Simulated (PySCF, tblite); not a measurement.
**C3H13GeNSi: geometry, infrared bands and NMR shifts**

Wanted: the infrared bands and NMR shifts of C3H13GeNSi (`C[SiH2][NH][GeH]([CH3])[CH3]`), by calculation.

Programs: tblite 0.8.0 and PySCF 2.14.0, with density-fitted response routines of our own. Each step states its level of theory. These are calculated values for one molecule in the gas phase, unless marked as measured. Atoms count from 0, in the outputs and in this text.

**1. Starting geometry**

19 atoms, charge 0, multiplicity 1; geometry from: force field or distance geometry start.

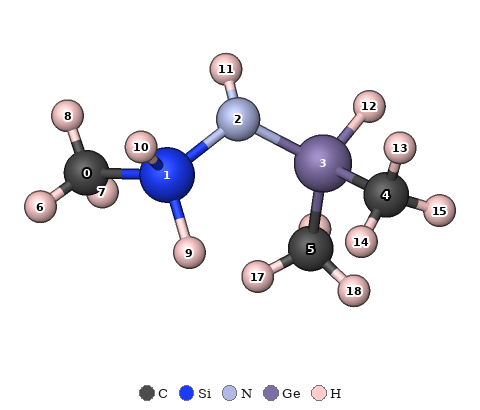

The starting geometry (carbon dark grey, silicon blue, nitrogen light blue, germanium purple, hydrogen pink), atoms numbered; sticks join atoms by distance.

**2. Geometry optimisation with GFN2-xTB**

What the job is given:

```
{"job": {"kind": "relax", "xc": "GFN2-xTB", "basis": "xTB"}, "charge": 0, "multiplicity": 1}
C      3.023100     0.026500    -0.269000
Si     1.503500    -0.763900     0.474400
N      0.263200    -1.063500    -0.693200
Ge    -1.279300    -0.084300    -0.572200
C     -2.517700    -0.758500     0.804400
C     -1.050400     1.791000    -0.202700
H      3.829700     0.203500     0.448300
H      2.771000     1.002800    -0.723400
H      3.404700    -0.630600    -1.065000
H      1.044800     0.062700     1.622800
H      1.931800    -2.073200     1.028500
H      0.530500    -1.401000    -1.620400
H     -2.058100    -0.227200    -1.902200
H     -2.773500    -1.830200     0.629100
H     -2.113800    -0.558600     1.809000
H     -3.473400    -0.198100     0.630200
H     -1.068300     2.312500    -1.186200
H     -0.108200     2.024200     0.318100
H     -1.869400     2.175100     0.462100
```

The run is started by

```
$ OMP_NUM_THREADS=1 python probes_run.py task.json out
```

This one command runs all jobs of the session in turn.

Log:

```text
step      E/eV     max force
  0    -534.05319    1.410
  1    -534.17908    0.669
  2    -534.22679    0.440
  3    -534.25084    0.427
  4    -534.28776    0.387
  5    -534.30573    0.354
  6    -534.32042    0.388
  7    -534.33198    0.365
  8    -534.34202    0.298
  9    -534.34931    0.245
 10    -534.35462    0.149
 11    -534.35868    0.165
 12    -534.36248    0.181
 13    -534.36630    0.207
 14    -534.36955    0.148
 15    -534.37186    0.120
 16    -534.37369    0.123
 17    -534.37553    0.160
 18    -534.37721    0.123
 19    -534.37840    0.073
 20    -534.37927    0.064
 21    -534.38027    0.112
 22    -534.38170    0.151
 23    -534.38334    0.130
 24    -534.38460    0.073
 25    -534.38538    0.060
 26    -534.38611    0.076
 27    -534.38719    0.116
 28    -534.38858    0.122
 29    -534.38974    0.077
 30    -534.39031    0.047
 31    -534.39061    0.042
 32    -534.39095    0.060
 33    -534.39153    0.083
 34    -534.39233    0.081
 35    -534.39309    0.059
 36    -534.39362    0.052
 37    -534.39398    0.062
 38    -534.39436    0.078
 39    -534.39483    0.064
 40    -534.39536    0.055
 41    -534.39579    0.039
 42    -534.39605    0.057
 43    -534.39631    0.050
 44    -534.39653    0.032
 45    -534.39672    0.040
 46    -534.39691    0.046
 47    -534.39713    0.057
 48    -534.39737    0.047
 49    -534.39765    0.047
 50    -534.39799    0.047
 51    -534.39843    0.079
 52    -534.39896    0.088
 53    -534.39951    0.063
 54    -534.40009    0.065
 55    -534.40082    0.077
 56    -534.40198    0.155
 57    -534.40315    0.200
 58    -534.40487    0.170
 59    -534.40613    0.089
 60    -534.40718    0.075
 61    -534.40767    0.085
 62    -534.40876    0.079
 63    -534.40949    0.071
 64    -534.41029    0.073
 65    -534.41091    0.101
 66    -534.41143    0.059
 67    -534.41176    0.052
 68    -534.41206    0.038
 69    -534.41238    0.046
 70    -534.41275    0.042
 71    -534.41318    0.060
 72    -534.41370    0.069
 73    -534.41433    0.085
 74    -534.41495    0.087
 75    -534.41500    0.112
 76    -534.41577    0.060
 77    -534.41616    0.038
 78    -534.41682    0.049
 79    -534.41734    0.061
 80    -534.41799    0.060
 81    -534.41864    0.069
 82    -534.41935    0.068
 83    -534.42007    0.059
 84    -534.42034    0.108
 85    -534.42096    0.099
 86    -534.42128    0.061
 87    -534.42153    0.032
 88    -534.42177    0.023
 89    -534.42190    0.033
 90    -534.42205    0.026
 91    -534.42219    0.029
 92    -534.42239    0.037
 93    -534.42263    0.039
 94    -534.42282    0.052
 95    -534.42294    0.022
 96    -534.42302    0.036
 97    -534.42310    0.024
 98    -534.42317    0.017
 99    -534.42324    0.019
100    -534.42331    0.022
101    -534.42344    0.027
102    -534.42356    0.023
103    -534.42365    0.020
104    -534.42370    0.019
105    -534.42376    0.025
106    -534.42384    0.031
107    -534.42402    0.034
108    -534.42438    0.048
109    -534.42471    0.059
110    -534.42496    0.044
111    -534.42511    0.036
112    -534.42524    0.039
113    -534.42540    0.040
114    -534.42564    0.032
115    -534.42584    0.040
116    -534.42603    0.044
117    -534.42627    0.044
118    -534.42659    0.066
119    -534.42704    0.061
120    -534.42750    0.052
121    -534.42788    0.048
122    -534.42814    0.040
123    -534.42840    0.041
124    -534.42875    0.050
125    -534.42916    0.057
126    -534.42986    0.052
127    -534.43040    0.049
128    -534.43086    0.057
129    -534.43140    0.061
130    -534.43183    0.129
131    -534.43273    0.065
132    -534.43356    0.054
133    -534.43456    0.066
134    -534.43528    0.081
135    -534.43640    0.095
136    -534.43798    0.101
137    -534.44009    0.097
138    -534.43596    0.485
139    -534.44268    0.107
140    -534.44364    0.071
141    -534.44511    0.089
142    -534.44543    0.060
143    -534.44574    0.037
144    -534.44603    0.039
145    -534.44632    0.037
146    -534.44669    0.031
147    -534.44712    0.038
148    -534.44748    0.047
149    -534.44785    0.053
150    -534.44830    0.060
151    -534.44878    0.056
152    -534.44929    0.051
153    -534.44984    0.059
154    -534.45048    0.060
155    -534.45118    0.056
156    -534.45182    0.060
157    -534.45244    0.056
158    -534.45307    0.056
159    -534.45376    0.059
160    -534.45431    0.049
161    -534.45466    0.047
162    -534.45493    0.049
163    -534.45529    0.047
164    -534.45568    0.047
165    -534.45600    0.038
166    -534.45623    0.033
167    -534.45645    0.039
168    -534.45677    0.043
169    -534.45723    0.055
170    -534.45760    0.051
171    -534.45790    0.040
172    -534.45814    0.034
173    -534.45836    0.028
174    -534.45855    0.027
175    -534.45872    0.031
176    -534.45888    0.032
177    -534.45906    0.026
178    -534.45922    0.028
179    -534.45936    0.026
180    -534.45947    0.031
181    -534.45957    0.031
182    -534.45969    0.028
183    -534.45981    0.034
184    -534.45995    0.033
185    -534.46008    0.028
186    -534.46015    0.020
187    -534.46020    0.014
188    -534.46023    0.016
189    -534.46025    0.011
190    -534.46028    0.013
191    -534.46031    0.012
192    -534.46035    0.014
193    -534.46041    0.020
194    -534.46050    0.026
195    -534.46065    0.034
196    -534.46084    0.032
197    -534.46101    0.027
198    -534.46112    0.024
199    -534.46120    0.028
200    -534.46129    0.025
201    -534.46138    0.036
202    -534.46145    0.031
203    -534.46152    0.033
204    -534.46160    0.032
205    -534.46170    0.027
206    -534.46180    0.027
207    -534.46186    0.025
208    -534.46191    0.026
209    -534.46198    0.023
210    -534.46204    0.024
211    -534.46209    0.024
212    -534.46214    0.020
213    -534.46218    0.015
214    -534.46223    0.013
215    -534.46227    0.015
216    -534.46231    0.017
217    -534.46236    0.017
218    -534.46242    0.014
219    -534.46248    0.014
220    -534.46251    0.020
221    -534.46255    0.015
222    -534.46259    0.013
223    -534.46264    0.011
224    -534.46269    0.010
225    -534.46272    0.012
226    -534.46275    0.013
227    -534.46278    0.014
228    -534.46281    0.013
229    -534.46285    0.014
230    -534.46290    0.012
231    -534.46294    0.014
232    -534.46297    0.015
233    -534.46299    0.010
```

Relaxation path: (not every step is listed)

| step | energy from step 0 (eV) | largest force (eV/Å) |
| --- | --- | --- |
| 0 | 0.0000 | 1.4104 |
| 1 | -0.1259 | 0.6686 |
| 2 | -0.1736 | 0.4396 |
| 3 | -0.1977 | 0.4269 |
| 4 | -0.2346 | 0.3869 |
| 5 | -0.2525 | 0.3542 |
| 6 | -0.2672 | 0.3877 |
| 7 | -0.2788 | 0.3649 |
| 8 | -0.2888 | 0.2984 |
| 30 | -0.3371 | 0.0469 |
| 52 | -0.3458 | 0.0881 |
| 74 | -0.3618 | 0.0871 |
| 96 | -0.3698 | 0.0358 |
| 118 | -0.3734 | 0.0665 |
| 140 | -0.3904 | 0.0711 |
| 162 | -0.4017 | 0.0493 |
| 184 | -0.4068 | 0.0326 |
| 206 | -0.4086 | 0.0271 |
| 228 | -0.4096 | 0.0134 |
| 229 | -0.4097 | 0.0142 |
| 230 | -0.4097 | 0.0122 |
| 231 | -0.4098 | 0.0145 |
| 232 | -0.4098 | 0.0152 |
| 233 | -0.4098 | 0.0097 |

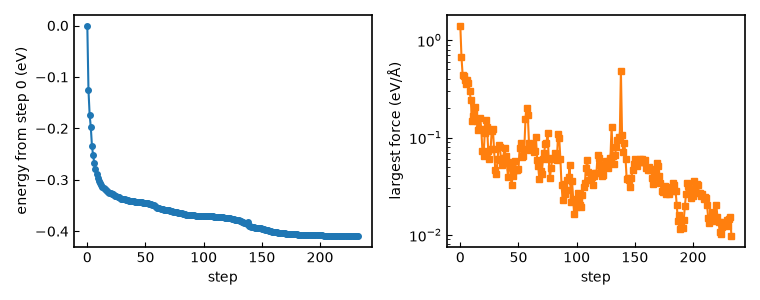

Energy and largest force along the relaxation.

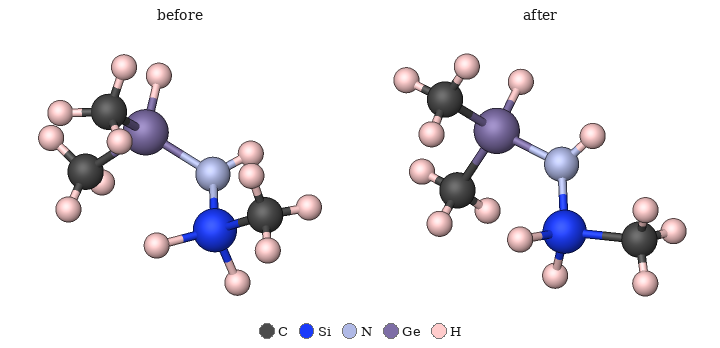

Before and after, at one scale.

Distances of close pairs at the start and the end, largest changes first:

| bond | before (Å) | after (Å) | change (Å) |
| --- | --- | --- | --- |
| Ge3–C5 | 1.925 | 1.982 | +0.057 |
| C5–H18 | 1.123 | 1.086 | -0.037 |
| C4–H15 | 1.121 | 1.086 | -0.035 |
| C4–H13 | 1.116 | 1.085 | -0.030 |
| C5–H16 | 1.113 | 1.086 | -0.027 |
| Ge3–H12 | 1.548 | 1.521 | -0.027 |
| C0–Si1 | 1.867 | 1.893 | +0.026 |
| C0–H7 | 1.106 | 1.086 | -0.020 |

The end geometry stands in the next job.

**3. Infrared spectrum with GFN2-xTB**

What the job is given:

```
{"job": {"kind": "ir", "xc": "GFN2-xTB", "basis": "xTB"}, "charge": 0, "multiplicity": 1}
C      3.219229    -0.646914    -0.236300
Si     1.493399    -0.449203     0.516687
N      0.373623    -0.297972    -0.786311
Ge    -1.408626     0.101231    -0.628732
C     -2.141200    -0.995075     0.832054
C     -1.672699     2.036684    -0.293828
H      3.939710    -0.873562     0.541677
H      3.550376     0.259261    -0.734196
H      3.252047    -1.454558    -0.960513
H      1.484381     0.719865     1.417800
H      1.118811    -1.637238     1.297232
H      0.776682    -0.080851    -1.683969
H     -1.990982    -0.285678    -1.979313
H     -1.887458    -2.041328     0.693979
H     -1.727162    -0.667400     1.781726
H     -3.222882    -0.907143     0.883936
H     -1.271587     2.637648    -1.104771
H     -1.166915     2.323380     0.624427
H     -2.728551     2.268103    -0.189045
```

Log:

```text
mode    cm-1     km/mol
  1      28.6      0.24
  2      52.2      0.09
  3      94.4      0.50
  4     111.7      0.09
  5     119.5      0.73
  6     122.6      0.15
  7     152.4      1.93
  8     166.0      1.12
  9     183.4      2.40
 10     206.7     22.30
 11     281.1     71.81
 12     484.6     57.06
 13     538.7      5.87
 14     563.6     48.72
 15     585.9     27.20
 16     595.3    101.09
 17     602.4      5.98
 18     658.2    100.75
 19     705.0    187.53
 20     740.2     41.61
 21     765.6    141.21
 22     795.0    210.05
 23     800.0     94.82
 24     801.3     74.52
 25     808.5    215.63
 26     823.1    119.17
 27     841.1    153.87
 28     930.6    278.75
 29    1137.4    211.28
 30    1317.2      5.35
 31    1322.3      7.60
 32    1377.3      9.61
 33    1456.9      0.16
 34    1458.2      0.37
 35    1461.8      0.90
 36    1464.6      0.59
 37    1497.3      0.01
 38    1504.6      0.00
 39    1860.3    499.64
 40    2126.5    412.73
 41    2188.9    254.90
 42    3016.4      8.27
 43    3020.1     41.74
 44    3021.2     15.54
 45    3024.8     22.47
 46    3026.4     35.22
 47    3034.0     23.40
 48    3039.5     42.54
 49    3045.0     31.99
 50    3060.0     31.17
 51    3452.4      2.22
```

The strongest bands and the atoms that carry them (share of the mass-weighted mode):

| cm⁻¹ | km/mol | atoms |
| --- | --- | --- |
| 705 | 187.5 | H10 33 %, H9 29 %, C0 18 %, H6 12 % |
| 795 | 210.1 | H15 25 %, H18 17 %, H13 11 %, C4 10 % |
| 808 | 215.6 | H9 23 %, H10 21 % |
| 931 | 278.8 | N2 47 %, Si1 28 %, H11 15 % |
| 1137 | 211.3 | H11 79 %, N2 18 % |
| 1860 | 499.6 | H12 99 % |
| 2126 | 412.7 | H9 91 % |
| 2189 | 254.9 | H10 92 % |

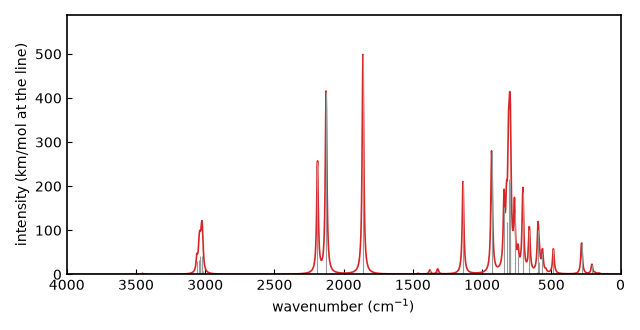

The infrared spectrum from these modes, unscaled. Lines are broadened to a width of 14 cm⁻¹ (Lorentzian).

**4. NMR shieldings: PBE0/pcSseg-1**

Same as in step 3 but for these lines:

```diff
@@ -1,2 +1,2 @@
-{"job": {"kind": "ir", "xc": "GFN2-xTB", "basis": "xTB"}, "charge": 0, "multiplicity": 1}
+{"job": {"kind": "nmr", "xc": "PBE0", "basis": "pcSseg-1"}, "charge": 0, "multiplicity": 1}
 C      3.219229    -0.646914    -0.236300
```

Method: GIAO PBE0/pcSseg-1 NMR shielding, non-relativistic, gas phase.

Log:

```text
coarse grid: 66624 points
cycle   1  E = -2542.4582544395  dE = -5.123e-01  |g| = 1.049e+00  |ddm| = 3.824e+00
cycle   2  E = -2542.3762526927  dE =  8.200e-02  |g| = 1.188e+00  |ddm| = 1.378e+00
cycle   3  E = -2542.5861584043  dE = -2.099e-01  |g| = 1.454e-01  |ddm| = 9.158e-01
cycle   4  E = -2542.5897655983  dE = -3.607e-03  |g| = 6.817e-02  |ddm| = 1.721e-01
cycle   5  E = -2542.5907140741  dE = -9.485e-04  |g| = 6.190e-03  |ddm| = 6.006e-02
cycle   6  E = -2542.5907233768  dE = -9.303e-06  |g| = 1.280e-03  |ddm| = 8.211e-03
final grid: 139416 points
cycle   7  E = -2542.5907238286  dE = -1.518e-07  |g| = 1.188e-03  |ddm| = 3.040e-03
cycle   8  E = -2542.5907238208  dE =  7.814e-09  |g| = 1.384e-03  |ddm| = 2.419e-03
cycle   9  E = -2542.5907241459  dE = -3.251e-07  |g| = 1.806e-04  |ddm| = 1.125e-03
cycle  10  E = -2542.5907241510  dE = -5.039e-09  |g| = 3.685e-05  |ddm| = 1.656e-04
cycle  11  E = -2542.5907241513  dE = -2.824e-10  |g| = 3.150e-06  |ddm| = 3.306e-05
converged SCF energy = -2542.5907241513

GIAO shielding tensors (ppm)
atom      isotropic    diamagn.    paramagn.     s11        s22        s33       span
  0 C      190.967     253.617     -62.650    181.964    192.170    198.766     16.801
  1 Si     385.974     882.695    -496.721    354.257    365.417    438.248     83.991
  2 N      256.463     329.090     -72.627    228.494    249.558    291.338     62.844
  3 Ge    1335.137    2756.167   -1421.029   1218.062   1379.255   1408.096    190.034
  4 C      188.859     252.013     -63.154    180.738    190.288    195.552     14.814
  5 C      185.616     252.204     -66.588    174.568    187.731    194.551     19.983
  6 H       31.696      28.692       3.003     27.194     27.953     39.939     12.745
  7 H       31.429      31.197       0.231     26.992     29.438     37.857     10.865
  8 H       31.442      30.745       0.698     26.928     29.422     37.978     11.050
  9 H       26.677      32.253      -5.575     22.364     26.179     31.489      9.125
 10 H       26.860      32.151      -5.291     22.328     26.681     31.572      9.244
 11 H       32.389      36.135      -3.745     22.169     30.494     44.505     22.336
 12 H       26.745      29.700      -2.955     20.033     21.784     38.417     18.385
 13 H       31.130      31.076       0.054     25.927     28.318     39.145     13.218
 14 H       31.096      32.452      -1.356     26.415     29.130     37.742     11.327
 15 H       31.442      28.939       2.504     26.262     28.043     40.022     13.760
 16 H       31.458      30.843       0.616     26.672     28.443     39.260     12.588
 17 H       31.103      32.510      -1.407     26.258     29.408     37.642     11.384
 18 H       31.634      29.147       2.487     26.323     28.535     40.044     13.721
```

It took 45 s on 1 thread of Arm Neoverse V1, shared host; peak memory 1 GiB.

The references, computed at this level on geometries of the same kind, shield at (ppm): ¹H TMS 31.72, ¹³C TMS 186.9, ²⁹Si TMS 349.2, ¹⁵N NH3 267.7, ⁷³Ge GeMe4 1331. Their shielding less the atom's gives the shift. The references are single molecules in the gas phase, so shifts against H2O, NH3, PH3, H3PO4 or CFCl3 are not on the usual liquid scales and can be off by tens of ppm. Atoms listed in one row are averaged.

| atoms | environment | σ (ppm) | δ (ppm) |
| --- | --- | --- | --- |
| C4, C5 | methyl carbon bonded to Ge | 187.2 | -0.3 |
| C0 | methyl carbon bonded to Si | 191.0 | -4.0 |
| H12 | hydrogen on a germanium bonded to 2 C, N | 26.74 | 4.97 |
| H9, H10 | hydrogen on a silicon bonded to C, N | 26.77 | 4.95 |
| H13, H14, H15, H16, H17, H18 | hydrogen on a methyl carbon bonded to Ge | 31.31 | 0.41 |
| H6, H7, H8 | hydrogen on a methyl carbon bonded to Si | 31.52 | 0.19 |
| H11 | hydrogen on a nitrogen bonded to Ge, Si | 32.39 | -0.67 |
| Si1 | silicon bonded to C, N, 2 H | 386.0 | -36.8 |
| N2 | nitrogen bonded to Ge, Si, H | 256.5 | 11.3 |
| Ge3 | germanium bonded to 2 C, N, H | 1335 | -4 |

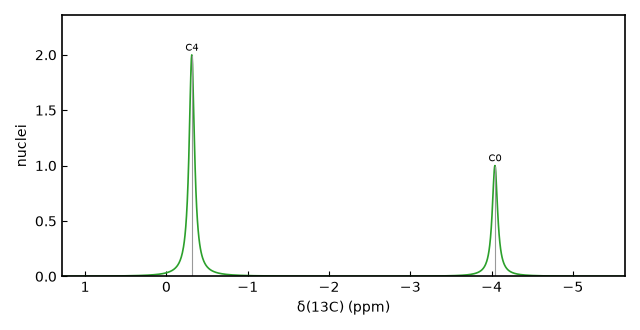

¹³C lines at the computed shifts, without couplings. Lines are broadened to a width of 0.08 ppm (Lorentzian).

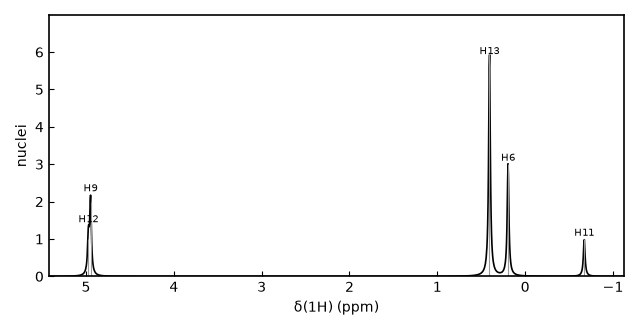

¹H lines at the computed shifts, without couplings. Lines are broadened to a width of 0.02 ppm (Lorentzian).

The run also stored atomic charges by several schemes (e):

| atoms | Mulliken | IAO | Hirshfeld | ESP fit |
| --- | --- | --- | --- | --- |
| C0 | -0.64 | -0.72 | -0.21 | -0.69 |
| Si1 | 0.76 | 0.90 | 0.36 | 0.85 |
| N2 | -0.90 | -0.91 | -0.34 | -0.97 |
| Ge3 | 0.73 | 0.91 | 0.43 | 0.93 |
| C4, C5 | -0.55 | -0.70 | -0.21 | -0.72 |

Hirshfeld charges:

C0 -0.21; Si1 0.36; N2 -0.34; Ge3 0.43; C4 -0.20; C5 -0.21; H6 0.04; H7 0.04; H8 0.04; H9 -0.10; H10 -0.09; H11 0.11; H12 -0.08; H13 0.04; H14 0.04; H15 0.04; H16 0.04; H17 0.04; H18 0.04

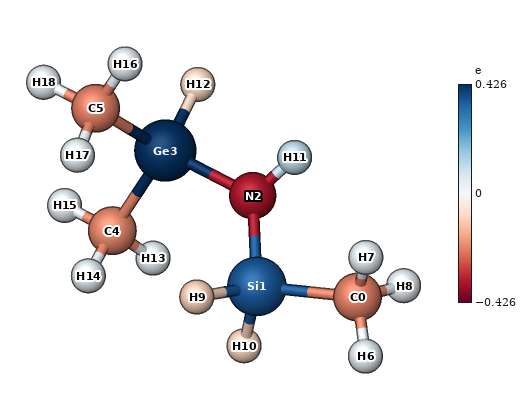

Hirshfeld charges, as colours on the atoms.

Mayer bond orders: C0–Si1 0.96, Si1–N2 0.99, N2–Ge3 0.83, Ge3–C4 1.02, Ge3–C5 0.98.

The fields below are evaluated on a grid from the run's orbitals.

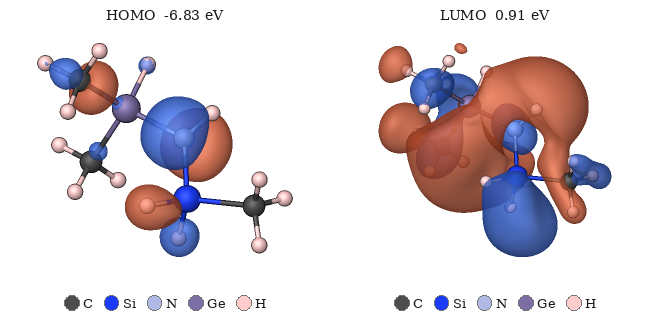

Frontier orbitals at PBE0/pcSseg-1; each surface holds 70 % of the orbital's density, blue and red mark the sign.

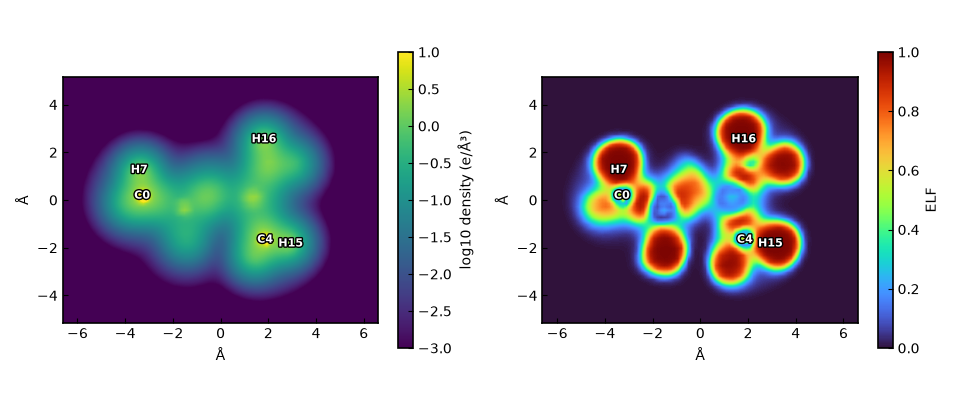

Density (left) and ELF (right) in a plane through or near 5 of the atoms.

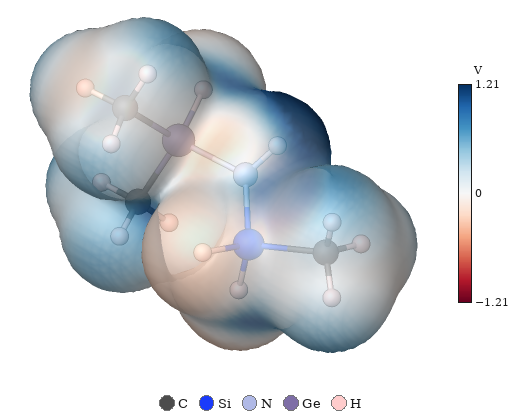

The potential that a unit positive charge feels on the 0.002 e/bohr³ surface, from -0.92 V near N2 to 1.21 V near H11.

**5. Summary of results**

| quantity | value |
| --- | --- |
| strongest single infrared mode (GFN2-xTB) | 1860 cm⁻¹, 500 km/mol |
| zero-point energy (GFN2-xTB) | 92.2 kcal/mol |
| ¹³C shifts against TMS (PBE0/pcSseg-1, means over atoms taken as alike) | -0.3, -4.0 ppm |
| ¹H shifts against TMS (PBE0/pcSseg-1, means over atoms taken as alike) | 4.97, 4.95, 0.41, 0.19, -0.67 ppm |
| ²⁹Si shifts against TMS (PBE0/pcSseg-1) | -36.8 ppm |
| ¹⁵N shifts against NH3 (PBE0/pcSseg-1) | 11.3 ppm |
| ⁷³Ge shifts against GeMe4 (PBE0/pcSseg-1) | -4 ppm |
| surface potential, least and greatest | -0.92 V and 1.21 V |

What this shows: The optimisation took 233 steps and gained 0.410 eV; among the close pairs (by a distance rule), Ge3–C5 changed most, from 1.925 to 1.982 Å. All 51 modes are real, so the xTB geometry is a minimum. The strongest single mode, at 1860 cm⁻¹, moves mainly H12. Unscaled tight-binding wavenumbers are off by several per cent, some by more. Its intensities can rank the bands wrongly. At PBE0/pcSseg-1: The widest tensor belongs to Ge3: span 190 ppm, with a paramagnetic part of -1421 ppm. Spin-orbit coupling is left out, which matters for shieldings and couplings at and beside the heavy atoms.
